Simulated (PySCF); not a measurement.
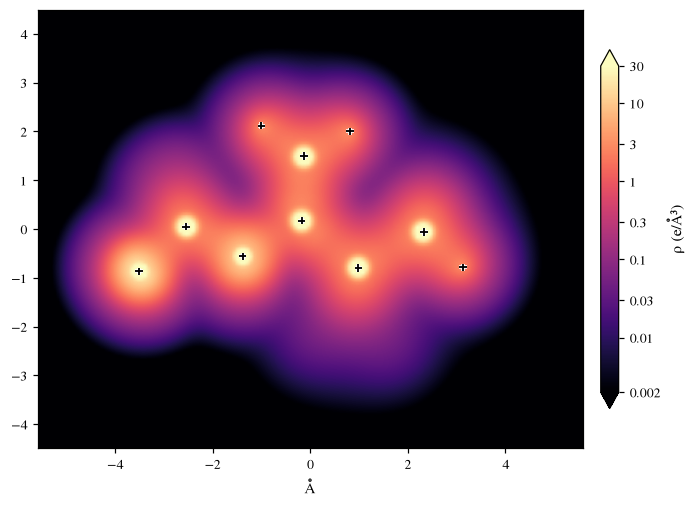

The total electron density on a plane through atoms (crosses mark nuclei in the plane).

Theory: PBE0/pcSseg-1, SCF density, gas phase, non-relativistic in PySCF 2.14.0.

Candidates:
A. C4H2F3S2 (SMILES FC(F)(F)c1cs[cH+]s1) (charge +1)
B. C7H11F3O (SMILES C=C(OC(F)(F)F)C(C)(C)C)
C. C7H7Cl3 (SMILES C=C/C=C\C=C/C(Cl)(Cl)Cl)

Question: Which candidate gave the map?

Answer: Candidate B: C7H11F3O on the plane of atoms C2, C1 and H12, which holds C, O, F and H. C–O (1.31 Å): ρ at the midpoint is about 2.7 e/Å³. C–C (1.32 Å): the density is about 2.3 e/Å³ at the midpoint.

Cost: 3 timed runs behind this (PBE0/pcSseg-1 NMR shielding; inputs of 11 to 22 atoms) took 27 to 70 s of wall time each, on one thread of Arm Neoverse V1 or Arm Neoverse V2. The hosts were shared, so the times are rough.
